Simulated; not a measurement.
**Single-point calculation, with input and output: BH3S**

BH3S, computed with SVWN5/aug-cc-pVDZ, RKS.

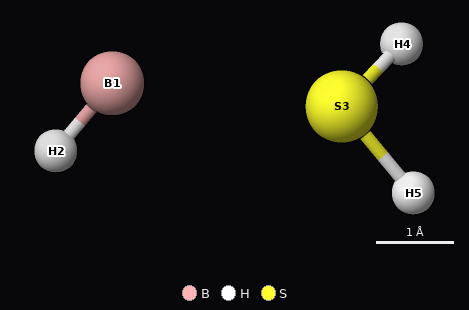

The structure as given in the input (ball-and-stick view, seen on its broad side; atoms are numbered from 1 in the order of the input).

**Input**
```yaml
crystal:
  periodic: [false, false, false]
  atoms:
    - {symbol: B, position_ang: [-0.629470, 0.612780, -0.887290]}
    - {symbol: H, position_ang: [-1.772370, 0.596840, -0.654620]}
    - {symbol: S, position_ang: [1.609490, -0.343110, 1.067190]}
    - {symbol: H, position_ang: [2.533220, -1.089830, 0.440850]}
    - {symbol: H, position_ang: [1.519440, -1.418640, 2.126890]}
basis:
  gaussian:
    orbitals: aug-cc-pVDZ
hamiltonian:
  xc: {name: SVWN5}
```

Machine: 1 thread of Intel Xeon @ 2.70GHz, 189 GiB of memory available, shared host.

Command:
```bash
dft run input.yaml --threads 1 --pin off --max-ram 2610MiB --events-out events.jsonl --progress --plain --runs-dir runs
```

**Output**
```
Functional definition: SVWN5
  name "SVWN5"
  exchange = slater_x
  correlation = vwn5_c
733 factors; their error is unknown
mean field evaluation 1: about -11508.1242 eV, gradient 1.8e1 eV
mean field evaluation 2: about -11507.9061 eV, gradient 2.1e1 eV
mean field evaluation 4: about -11509.4031 eV, gradient 1.5e0 eV
mean field evaluation 8: about -11509.3968 eV, gradient 4.4e-2 eV
mean field -11509.39679958 eV, -422.9625310351 hartree, gradient 5.5e-5 eV, S^2 0.000000; 0 other end points of the search recorded, 0 dependent functions left out
reference -11509.39687065 eV, -422.9625336472 hartree; 12, 12 occupied and 65, 65 virtual orbitals, 733 factors
Total energy: -11509.39687065 eV, -422.9625336472 hartree
```

**Results in brief**

| quantity | value |
| --- | --- |
| outcome | converged |
| total energy | −422.962534 hartree |
| basis functions | 77 |
| SCF solution under orbital rotations | stable |
| wall time | 0.77 s |
| peak memory | 0.1 GiB |
